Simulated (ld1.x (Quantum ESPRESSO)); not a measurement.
| Property | Result |
| --- | --- |
| Element | Hg (Z = 80) |
| Generator | ld1.x (Quantum ESPRESSO) 7.5 |
| Type | norm-conserving Troullier–Martins (Kleinman–Bylander form) |
| Functional | LDA (PZ) |
| Relativity | scalar-relativistic |
| Frozen core | [Xe] 4f14 |
| Valence charge | 12 |
| Reference configuration | 5d10 6s2 6p0 |
| Partial waves | 6s (bound): rc 2.00 bohr; 6p (bound, empty): rc 3.40 bohr; 5d (bound): rc 1.35 bohr |
| Local potential | the d channel |
| Core correction | Bessel-smoothed model core inside 0.65 bohr |

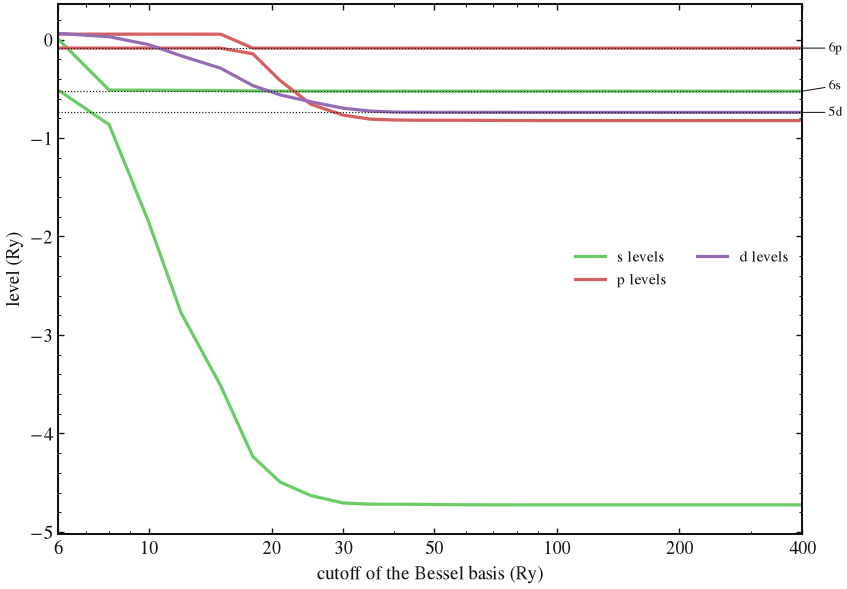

The pseudo-atom Hamiltonian at the reference potential is diagonalised in spherical Bessel functions (20 bohr box) up to the cutoff. Curves: the lowest levels of each channel that holds a bound state. Dotted lines: the all-electron valence levels.

Question: Check the spectrum for spurious states.

Answer: Ghost states below the valence levels: s at -64.3 eV, p at -11.2 eV. A ghost is a curve that settles on no dotted line: a bound state with no counterpart among the valence levels. In Ry: s -4.73, p -0.82.

Question: Read the all-electron valence levels.

Answer: 6s: -0.52 Ry; 6p: -0.09 Ry; 5d: -0.74 Ry.

Question: From which cutoff on does the ghost show?

Answer: The lowest s curve lies clearly below the lowest valence level of its channel from about 8 Ry on and ends at -4.73 Ry.

Cost: the run behind this took 2.1 s on one thread (processor not recorded).
